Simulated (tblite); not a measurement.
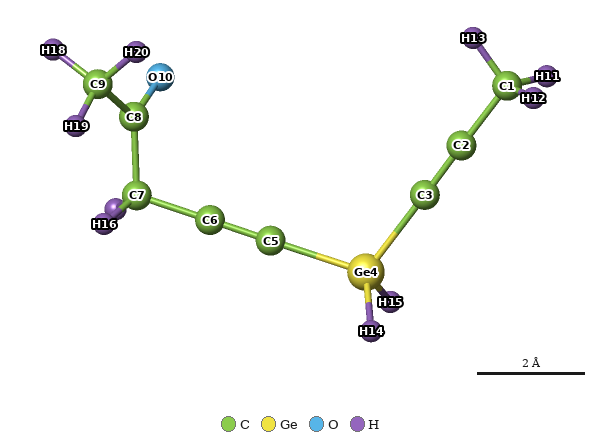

Fig. 1: The input geometry (ball-and-stick view, seen at a tilt; atoms are numbered from 1 in the order of the input). Sticks mark near contacts.

# Run report: C$_{8}$H$_{10}$GeO, geometry relaxation (part 1 of 3)

- system: C$_{8}$H$_{10}$GeO, SMILES CC#[C][GeH2][C]#CCC(C)=O
- method: GFN2-xTB geometry optimisation, gas phase (tblite 0.8.0)

It belongs to a series of runs on one base structure; here: constitutional isomer.

## What the program printed
```
step      E/eV     max force
  0    -763.53592    2.247
  1    -763.61406    2.193
  2    -763.65712    0.747
  3    -763.66578    0.967
  4    -763.67983    0.374
  5    -763.68517    0.183
  6    -763.68889    0.130
  7    -763.69043    0.175
  8    -763.69119    0.309
  9    -763.69269    0.091
 10    -763.69386    0.122
 11    -763.69504    0.125
 12    -763.69597    0.096
 13    -763.69675    0.065
 14    -763.69737    0.073
 15    -763.69791    0.068
 16    -763.69835    0.067
 17    -763.69867    0.037
 18    -763.69887    0.035
 19    -763.69900    0.030
 20    -763.69910    0.034
 21    -763.69921    0.038
 22    -763.69937    0.037
 23    -763.69959    0.045
 24    -763.69986    0.044
 25    -763.70015    0.040
 26    -763.70043    0.041
 27    -763.70073    0.043
 28    -763.70109    0.055
 29    -763.70159    0.059
 30    -763.70228    0.077
 31    -763.70319    0.094
 32    -763.70422    0.102
 33    -763.70522    0.071
 34    -763.70621    0.079
 35    -763.70740    0.092
 36    -763.70908    0.151
 37    -763.71141    0.174
 38    -763.71418    0.155
 39    -763.71691    0.150
 40    -763.71841    0.173
 41    -763.71861    0.315
 42    -763.72135    0.105
 43    -763.72234    0.070
 44    -763.72469    0.100
 45    -763.72552    0.108
 46    -763.72797    0.078
 47    -763.72935    0.084
 48    -763.73092    0.124
 49    -763.73245    0.119
 50    -763.73441    0.148
 51    -763.73665    0.140
 52    -763.73957    0.123
 53    -763.74112    0.103
 54    -763.74378    0.190
 55    -763.74690    0.173
 56    -763.74967    0.410
 57    -763.75538    0.176
 58    -763.76066    0.152
 59    -763.76470    0.119
 60    -763.76644    0.146
 61    -763.76820    0.109
 62    -763.76967    0.258
 63    -763.77143    0.135
 64    -763.77337    0.121
 65    -763.77545    0.117
 66    -763.77664    0.083
 67    -763.77858    0.090
 68    -763.78015    0.086
 69    -763.78174    0.117
 70    -763.78353    0.113
 71    -763.78518    0.238
 72    -763.78693    0.142
 73    -763.78841    0.094
 74    -763.79047    0.101
 75    -763.79173    0.092
 76    -763.79323    0.116
 77    -763.79413    0.090
 78    -763.79491    0.127
 79    -763.79603    0.105
 80    -763.79793    0.129
 81    -763.79912    0.128
 82    -763.80025    0.119
 83    -763.80098    0.078
 84    -763.80149    0.104
 85    -763.80195    0.064
 86    -763.80237    0.049
 87    -763.80285    0.049
 88    -763.80319    0.050
 89    -763.80371    0.062
 90    -763.80431    0.056
 91    -763.80495    0.052
 92    -763.80551    0.067
 93    -763.80597    0.078
 94    -763.80651    0.058
 95    -763.80739    0.063
 96    -763.80845    0.089
 97    -763.80975    0.100
 98    -763.81116    0.103
 99    -763.81266    0.103
100    -763.81405    0.102
101    -763.81367    0.430
102    -763.81608    0.074
103    -763.81682    0.060
104    -763.81793    0.052
105    -763.81828    0.078
106    -763.81871    0.063
107    -763.81931    0.086
108    -763.81959    0.044
109    -763.82005    0.074
110    -763.82050    0.056
111    -763.82089    0.068
112    -763.82124    0.075
113    -763.82153    0.097
114    -763.82182    0.058
115    -763.82215    0.046
116    -763.82259    0.079
117    -763.82308    0.084
118    -763.82377    0.097
119    -763.82446    0.068
120    -763.82523    0.074
121    -763.82565    0.074
122    -763.82602    0.051
123    -763.82640    0.045
124    -763.82683    0.071
125    -763.82733    0.090
126    -763.82786    0.078
127    -763.82828    0.042
128    -763.82853    0.032
129    -763.82868    0.031
130    -763.82879    0.025
131    -763.82886    0.018
132    -763.82890    0.016
133    -763.82893    0.012
134    -763.82895    0.009
```

## Trajectory as extended XYZ (Å, eV, eV/Å), 24 of the 135 frames kept, from step=0 to step=134
```
20
Properties=species:S:1:pos:R:3:forces:R:3 step=0 energy=-763.53592
C     3.8964   -0.6321   -2.2099   -0.5050   0.1310   0.1250
C     3.2729    0.0362   -1.0650    0.3430  -0.3040  -0.3710
C     2.7839    0.5722   -0.1016   -0.0360   0.0400  -0.0410
Ge    1.9811    1.4369    1.3788    0.4110   0.2090   0.5050
C     0.1694    0.8945    1.5260   -0.2920  -0.0470  -0.0370
C    -0.9875    0.5539    1.5964    0.0500   0.0040   0.0610
C    -2.3838    0.1409    1.6910   -0.3040   0.9240   0.6770
C    -2.6751   -0.9108    0.6679    0.4780  -2.1800  -0.2640
C    -3.6188   -0.6555   -0.4725   -0.7430   1.0220  -0.1770
O    -2.1588   -2.0154    0.7613   -0.3130   0.9180   0.0320
H     4.7297   -1.2644   -1.8703   -0.2900   0.2410  -0.1560
H     4.2587    0.1335   -2.9171   -0.1010  -0.4030   0.2540
H     3.1258   -1.2620   -2.7049    0.5470   0.3410   0.2220
H     2.0607    2.9658    1.2012   -0.0660  -0.4970   0.0490
H     2.7329    1.0291    2.6801   -0.3400   0.1900  -0.5650
H    -3.0331    1.0307    1.5660    0.2520  -0.3150  -0.0050
H    -2.5751   -0.2686    2.7119    0.2140   0.1150  -0.6020
H    -4.4766   -1.3680   -0.4220    0.7700   0.4670  -0.0880
H    -4.0223    0.3865   -0.4339    0.2530  -0.8040  -0.1300
H    -3.0854   -0.7928   -1.4307   -0.3270  -0.0510   0.5110
20
Properties=species:S:1:pos:R:3:forces:R:3 step=6 energy=-763.68889
C     3.8806   -0.6236   -2.1984    0.0120  -0.0020   0.0050
C     3.2795    0.0326   -1.0576    0.0060  -0.0170  -0.0190
C     2.7819    0.5777   -0.1037   -0.0260   0.0300   0.0300
Ge    1.9896    1.4327    1.3892   -0.1050  -0.0520  -0.0560
C     0.1667    0.8980    1.5212   -0.1220  -0.0240  -0.0150
C    -0.9899    0.5593    1.6021    0.0780   0.0560  -0.0440
C    -2.3872    0.1558    1.6891    0.0750   0.0220   0.0430
C    -2.6705   -0.9476    0.6688    0.0430   0.0650  -0.0260
C    -3.6211   -0.6295   -0.4597    0.0000  -0.0430  -0.0400
O    -2.1515   -2.0275    0.7653    0.0130  -0.0720   0.0330
H     4.7119   -1.2498   -1.8780    0.0200  -0.0110   0.0480
H     4.2540    0.1145   -2.9070   -0.0080   0.0500   0.0000
H     3.1460   -1.2512   -2.7002   -0.0530  -0.0080   0.0050
H     2.0546    2.9245    1.2062   -0.0320  -0.0520  -0.0010
H     2.7104    1.0423    2.6433   -0.0060  -0.0130   0.0070
H    -3.0314    1.0281    1.5584    0.0030  -0.0470  -0.0840
H    -2.5611   -0.2648    2.6860    0.0350   0.0050  -0.0220
H    -4.4425   -1.3449   -0.4295   -0.0040   0.0140   0.0340
H    -4.0195    0.3778   -0.4371    0.0400   0.0690   0.0750
H    -3.1057   -0.7937   -1.4057    0.0300   0.0310   0.0290
20
Properties=species:S:1:pos:R:3:forces:R:3 step=12 energy=-763.69597
C     3.8812   -0.6239   -2.1971   -0.0310   0.0200   0.0300
C     3.2782    0.0306   -1.0576    0.0120  -0.0160  -0.0270
C     2.7779    0.5784   -0.1077   -0.0540   0.0300   0.0740
Ge    1.9778    1.4219    1.3843    0.0380   0.0080  -0.0460
C     0.1610    0.8997    1.5119    0.0640   0.0140  -0.0260
C    -0.9944    0.5683    1.5926   -0.0500  -0.0290  -0.0160
C    -2.3822    0.1542    1.6846   -0.0260   0.0160   0.0000
C    -2.6601   -0.9504    0.6669   -0.0250  -0.0300   0.0490
C    -3.6145   -0.6265   -0.4564    0.0280   0.0250   0.0300
O    -2.1515   -2.0343    0.7728    0.0330  -0.0670  -0.0100
H     4.7113   -1.2481   -1.8686    0.0110  -0.0090  -0.0150
H     4.2495    0.1215   -2.9012    0.0150  -0.0040  -0.0140
H     3.1397   -1.2481   -2.6945    0.0100  -0.0170  -0.0150
H     2.0418    2.9091    1.2046   -0.0220   0.0270  -0.0120
H     2.7011    1.0386    2.6371   -0.0050  -0.0340   0.0260
H    -3.0323    1.0171    1.5343   -0.0350   0.0010   0.0050
H    -2.5491   -0.2632    2.6834   -0.0020   0.0250  -0.0190
H    -4.4401   -1.3372   -0.4199    0.0160   0.0290  -0.0090
H    -4.0022    0.3864   -0.4155    0.0290  -0.0040   0.0130
H    -3.0980   -0.7835   -1.4015   -0.0070   0.0160  -0.0180
20
Properties=species:S:1:pos:R:3:forces:R:3 step=17 energy=-763.69867
C     3.8791   -0.6229   -2.1948    0.0030  -0.0070  -0.0100
C     3.2749    0.0307   -1.0561    0.0000  -0.0050  -0.0030
C     2.7706    0.5767   -0.1070    0.0100   0.0010  -0.0020
Ge    1.9777    1.4234    1.3823   -0.0230   0.0110   0.0270
C     0.1600    0.8994    1.5001    0.0010   0.0000  -0.0100
C    -0.9965    0.5692    1.5810   -0.0160  -0.0020   0.0010
C    -2.3838    0.1531    1.6817    0.0080  -0.0240  -0.0010
C    -2.6567   -0.9617    0.6732    0.0220   0.0130  -0.0250
C    -3.6043   -0.6237   -0.4511   -0.0030   0.0030  -0.0020
O    -2.1475   -2.0461    0.7761   -0.0150   0.0190   0.0220
H     4.7107   -1.2472   -1.8683   -0.0050   0.0030  -0.0030
H     4.2494    0.1222   -2.8991   -0.0030  -0.0100  -0.0010
H     3.1401   -1.2494   -2.6940    0.0100  -0.0010  -0.0080
H     2.0298    2.9119    1.2000    0.0050   0.0040   0.0050
H     2.6935    1.0271    2.6393   -0.0230   0.0050  -0.0210
H    -3.0421    1.0100    1.5240    0.0160  -0.0270   0.0160
H    -2.5454   -0.2549    2.6838   -0.0040   0.0140   0.0250
H    -4.4363   -1.3255   -0.4179   -0.0100   0.0000  -0.0240
H    -3.9835    0.3916   -0.3991    0.0170   0.0070   0.0020
H    -3.0949   -0.7731   -1.4015    0.0090  -0.0050   0.0110
20
Properties=species:S:1:pos:R:3:forces:R:3 step=23 energy=-763.69959
C     3.8779   -0.6237   -2.1947    0.0130  -0.0110  -0.0180
C     3.2723    0.0294   -1.0562   -0.0060   0.0080   0.0030
C     2.7716    0.5785   -0.1064    0.0160  -0.0110  -0.0380
Ge    1.9730    1.4265    1.3790   -0.0240   0.0040   0.0030
C     0.1565    0.8999    1.4912   -0.0330  -0.0010  -0.0050
C    -0.9994    0.5686    1.5790    0.0410  -0.0030  -0.0020
C    -2.3839    0.1473    1.6853    0.0060   0.0240   0.0180
C    -2.6561   -0.9646    0.6754    0.0000  -0.0200   0.0220
C    -3.5992   -0.6214   -0.4512    0.0140  -0.0090  -0.0020
O    -2.1495   -2.0495    0.7829   -0.0150  -0.0200  -0.0110
H     4.7102   -1.2471   -1.8683   -0.0020   0.0010   0.0060
H     4.2486    0.1201   -2.9000    0.0000   0.0080   0.0060
H     3.1430   -1.2514   -2.6980   -0.0100  -0.0030   0.0080
H     2.0278    2.9149    1.2021    0.0040   0.0080  -0.0010
H     2.6808    1.0250    2.6358   -0.0010   0.0000   0.0140
H    -3.0423    1.0015    1.5266   -0.0290   0.0340   0.0070
H    -2.5431   -0.2506    2.6918    0.0030  -0.0300   0.0020
H    -4.4364   -1.3181   -0.4271    0.0060   0.0130   0.0010
H    -3.9694    0.3967   -0.3944   -0.0010   0.0050  -0.0190
H    -3.0873   -0.7713   -1.4001    0.0160   0.0040   0.0050
20
Properties=species:S:1:pos:R:3:forces:R:3 step=29 energy=-763.70159
C     3.8780   -0.6294   -2.2004   -0.0170   0.0240   0.0360
C     3.2678    0.0264   -1.0651    0.0010   0.0160   0.0150
C     2.7768    0.5866   -0.1168   -0.0430   0.0160   0.0240
Ge    1.9596    1.4331    1.3651    0.0340  -0.0100  -0.0320
C     0.1424    0.9076    1.4647    0.0100   0.0030   0.0000
C    -1.0062    0.5610    1.5787   -0.0150   0.0260  -0.0080
C    -2.3891    0.1389    1.7027    0.0000  -0.0250  -0.0080
C    -2.6602   -0.9739    0.6902   -0.0460   0.0140   0.0020
C    -3.5786   -0.6142   -0.4520   -0.0050   0.0210  -0.0240
O    -2.1695   -2.0658    0.7997   -0.0140   0.0200   0.0330
H     4.7102   -1.2484   -1.8655    0.0000  -0.0030  -0.0210
H     4.2478    0.1191   -2.9012    0.0080  -0.0250  -0.0160
H     3.1445   -1.2596   -2.7033    0.0140   0.0050   0.0020
H     2.0280    2.9247    1.2078   -0.0100  -0.0170  -0.0210
H     2.6447    1.0241    2.6325    0.0140  -0.0110   0.0060
H    -3.0517    0.9938    1.5479    0.0160  -0.0480   0.0300
H    -2.5344   -0.2621    2.7108   -0.0060  -0.0070  -0.0230
H    -4.4306   -1.2929   -0.4503    0.0260  -0.0120   0.0210
H    -3.9336    0.4095   -0.4021    0.0070   0.0210  -0.0040
H    -3.0507   -0.7680   -1.3910    0.0250  -0.0100  -0.0110
20
Properties=species:S:1:pos:R:3:forces:R:3 step=35 energy=-763.70740
C     3.8755   -0.6349   -2.2035    0.0140  -0.0050  -0.0200
C     3.2586    0.0332   -1.0792    0.0290  -0.0120  -0.0330
C     2.7603    0.6120   -0.1460   -0.0170  -0.0260   0.0300
Ge    1.9265    1.4458    1.3304   -0.0070   0.0030   0.0330
C     0.1039    0.9307    1.3914    0.0300  -0.0010   0.0420
C    -1.0296    0.5598    1.5652   -0.0870  -0.0150   0.0260
C    -2.3981    0.1093    1.7464   -0.0340   0.0110   0.0060
C    -2.6852   -0.9894    0.7291    0.0780   0.0280  -0.0340
C    -3.5132   -0.5825   -0.4646    0.0290  -0.0090   0.0350
O    -2.2549   -2.1033    0.8696   -0.0670  -0.0160  -0.0080
H     4.7080   -1.2515   -1.8668    0.0130   0.0010   0.0470
H     4.2506    0.1010   -2.9138   -0.0030   0.0220  -0.0160
H     3.1514   -1.2748   -2.7067   -0.0390   0.0150   0.0150
H     2.0174    2.9369    1.1996   -0.0140   0.0080  -0.0280
H     2.5576    1.0118    2.6210    0.0310  -0.0070  -0.0540
H    -3.0831    0.9497    1.6296   -0.0230   0.0310   0.0120
H    -2.5064   -0.3124    2.7493    0.0780   0.0120   0.0280
H    -4.3909   -1.2264   -0.5006    0.0050   0.0140  -0.0700
H    -3.8237    0.4582   -0.4315    0.0360  -0.0500  -0.0070
H    -2.9297   -0.7624   -1.3664   -0.0530  -0.0050  -0.0030
20
Properties=species:S:1:pos:R:3:forces:R:3 step=41 energy=-763.71861
C     3.8770   -0.6392   -2.2098    0.0080  -0.0100  -0.0200
C     3.2531    0.0562   -1.1064   -0.0540   0.0200   0.0160
C     2.7119    0.6264   -0.1912    0.0540  -0.0520  -0.0630
Ge    1.8552    1.4624    1.2675   -0.1050   0.0010   0.0310
C     0.0230    0.9621    1.3028   -0.1570  -0.0470   0.1200
C    -1.0960    0.5794    1.5501    0.2340   0.0660  -0.0700
C    -2.4234    0.0604    1.8289    0.1160   0.0580  -0.0020
C    -2.7203   -1.0134    0.7918   -0.1640  -0.2200   0.0450
C    -3.3713   -0.5317   -0.4854    0.0000  -0.1130  -0.0030
O    -2.4624   -2.1727    1.0010   -0.0530   0.2690  -0.1560
H     4.7042   -1.2496   -1.8429   -0.0430   0.0330  -0.0410
H     4.2543    0.0719   -2.9465    0.0030  -0.0100   0.0610
H     3.1422   -1.2847   -2.6927    0.0380  -0.0120   0.0140
H     1.9769    2.9532    1.1514   -0.0160  -0.0160  -0.0020
H     2.4373    0.9774    2.5622    0.0550   0.0380  -0.0340
H    -3.1576    0.8682    1.7956   -0.0060  -0.0500   0.0200
H    -2.3959   -0.3950    2.8250   -0.0730   0.0310  -0.0620
H    -4.2967   -1.0933   -0.6308    0.0700   0.0600   0.0250
H    -3.5866    0.5325   -0.4824    0.0400  -0.0180   0.0680
H    -2.7300   -0.7599   -1.3355    0.0520  -0.0270   0.0550
20
Properties=species:S:1:pos:R:3:forces:R:3 step=47 energy=-763.72935
C     3.8744   -0.6388   -2.2133    0.0000   0.0040   0.0250
C     3.2413    0.0627   -1.1200   -0.0360  -0.0220   0.0440
C     2.6941    0.6195   -0.2010   -0.0220   0.0100  -0.0410
Ge    1.8335    1.4650    1.2516    0.0250   0.0030  -0.0220
C     0.0065    0.9745    1.3235   -0.0580  -0.0380   0.0040
C    -1.1137    0.5835    1.5397    0.0110   0.0060   0.0230
C    -2.4289    0.0501    1.8425   -0.0060  -0.0350   0.0100
C    -2.7547   -1.0212    0.8071    0.0230  -0.0760   0.0060
C    -3.3335   -0.5235   -0.4924    0.0130   0.0290   0.0060
O    -2.5397   -2.1868    1.0159   -0.0320   0.0710   0.0110
H     4.7000   -1.2433   -1.8390    0.0080  -0.0040   0.0040
H     4.2601    0.0713   -2.9448   -0.0360  -0.0230  -0.0150
H     3.1423   -1.2940   -2.6857    0.0450   0.0160  -0.0620
H     1.9533    2.9513    1.1263   -0.0060   0.0400  -0.0080
H     2.4468    0.9843    2.5272    0.0570   0.0260   0.0550
H    -3.1832    0.8396    1.8525    0.0320   0.0130  -0.0770
H    -2.3741   -0.4102    2.8325   -0.0360  -0.0480   0.0170
H    -4.2707   -1.0475   -0.6765    0.0250   0.0140  -0.0250
H    -3.5052    0.5474   -0.4867    0.0060   0.0330   0.0000
H    -2.6537   -0.7731   -1.3067   -0.0140  -0.0190   0.0430
20
Properties=species:S:1:pos:R:3:forces:R:3 step=52 energy=-763.73957
C     3.8709   -0.6446   -2.2149   -0.0100  -0.0100  -0.0260
C     3.2119    0.0507   -1.1324   -0.0030  -0.0030  -0.0150
C     2.6563    0.6289   -0.2319   -0.0560  -0.0030   0.0080
Ge    1.8033    1.4767    1.2274    0.0090   0.0220   0.0430
C    -0.0287    0.9817    1.3288    0.0900  -0.0190  -0.0120
C    -1.1440    0.5764    1.5444    0.0210  -0.0610   0.1010
C    -2.4432    0.0183    1.8745    0.0060   0.0100   0.0090
C    -2.7939   -1.0362    0.8333    0.0030  -0.0460  -0.0040
C    -3.2686   -0.4969   -0.4925    0.0140  -0.0410   0.0190
O    -2.6615   -2.2123    1.0522   -0.0680   0.1010  -0.0190
H     4.6993   -1.2382   -1.8297    0.0100   0.0070   0.0140
H     4.2517    0.0637   -2.9490    0.0270   0.0560   0.0170
H     3.1638   -1.3071   -2.7111   -0.0390  -0.0490  -0.0010
H     1.9200    2.9686    1.0953   -0.0230  -0.0370  -0.0110
H     2.4578    1.0117    2.4999   -0.0380   0.0500  -0.0540
H    -3.2034    0.8033    1.8981    0.0250  -0.0200   0.0000
H    -2.3643   -0.4596    2.8570   -0.0440   0.0420  -0.0390
H    -4.2171   -0.9643   -0.7575    0.0510   0.0120   0.0270
H    -3.3758    0.5843   -0.4952    0.0350  -0.0500   0.0180
H    -2.5398   -0.7944   -1.2439   -0.0100   0.0400  -0.0750
20
Properties=species:S:1:pos:R:3:forces:R:3 step=58 energy=-763.76066
C     3.8551   -0.6497   -2.2213   -0.0030   0.0260   0.0260
C     3.1470    0.0296   -1.1538   -0.0120  -0.0090  -0.0710
C     2.5463    0.6142   -0.2852    0.0830  -0.0410  -0.0120
Ge    1.7732    1.4948    1.2015   -0.0950  -0.0580  -0.1040
C    -0.0374    0.9525    1.4036   -0.0220  -0.0480   0.0390
C    -1.1497    0.5373    1.6215    0.0070  -0.0430  -0.0730
C    -2.4573   -0.0260    1.9123    0.0480   0.0030   0.0280
C    -2.8604   -1.0474    0.8539    0.1100  -0.0700   0.0310
C    -3.1525   -0.4712   -0.5054    0.0690   0.0230   0.0040
O    -2.9158   -2.2240    1.0989   -0.0540   0.0710  -0.0210
H     4.6943   -1.2133   -1.8062   -0.0880   0.0320  -0.0290
H     4.2445    0.0827   -2.9328   -0.0530  -0.0620   0.0490
H     3.1885   -1.3387   -2.7467    0.0570   0.0870   0.0790
H     1.8343    2.9773    1.0111   -0.0230   0.0530  -0.0350
H     2.5377    1.1080    2.4265   -0.0100  -0.0190   0.0700
H    -3.2193    0.7577    1.9486    0.0680   0.0390   0.0260
H    -2.3934   -0.5262    2.8826   -0.0760  -0.0030   0.0240
H    -4.1067   -0.8418   -0.8729   -0.0050  -0.0350   0.0200
H    -3.1526    0.6127   -0.4923   -0.0040   0.0560  -0.0230
H    -2.3810   -0.8178   -1.1910    0.0030  -0.0020  -0.0280
20
Properties=species:S:1:pos:R:3:forces:R:3 step=64 energy=-763.77337
C     3.8480   -0.6471   -2.2225   -0.0440   0.0030  -0.0010
C     3.1136    0.0243   -1.1743    0.0270   0.0340   0.0520
C     2.5143    0.6034   -0.3024    0.0240   0.0150   0.0470
Ge    1.7515    1.4978    1.1803    0.0090   0.0000  -0.0300
C    -0.0363    0.9204    1.4386   -0.0640  -0.0400  -0.0080
C    -1.1470    0.4973    1.6474    0.1140  -0.0030   0.0180
C    -2.4571   -0.0495    1.9370   -0.0180  -0.0150  -0.0200
C    -2.8734   -1.0464    0.8640   -0.0630   0.0220  -0.1010
C    -3.0850   -0.4557   -0.5083   -0.0320  -0.0190  -0.0430
O    -3.0375   -2.2121    1.1100    0.0230   0.0280  -0.0250
H     4.6816   -1.2025   -1.7927   -0.0040   0.0160  -0.0030
H     4.2333    0.0891   -2.9270    0.0190  -0.0170  -0.0290
H     3.1968   -1.3414   -2.7505   -0.0180  -0.0210  -0.0330
H     1.7853    2.9820    0.9594   -0.0410  -0.0230  -0.0250
H     2.5495    1.1521    2.4013   -0.0270  -0.0020   0.0150
H    -3.1955    0.7548    1.9744   -0.0210   0.0500  -0.0020
H    -2.4335   -0.5599    2.9022    0.0330  -0.0080   0.0530
H    -4.0426   -0.8030   -0.8994    0.0670   0.0260   0.0260
H    -3.0586    0.6310   -0.4997    0.0240  -0.0550   0.0180
H    -2.3127   -0.8237   -1.1851   -0.0070   0.0090   0.0930
```

The GFN2-xTB geometry optimisation behind this (20 atoms in its input) took 1 s on one thread of Arm Neoverse V2, with a peak memory of 0.18 GiB. The host was shared, so the time is rough.
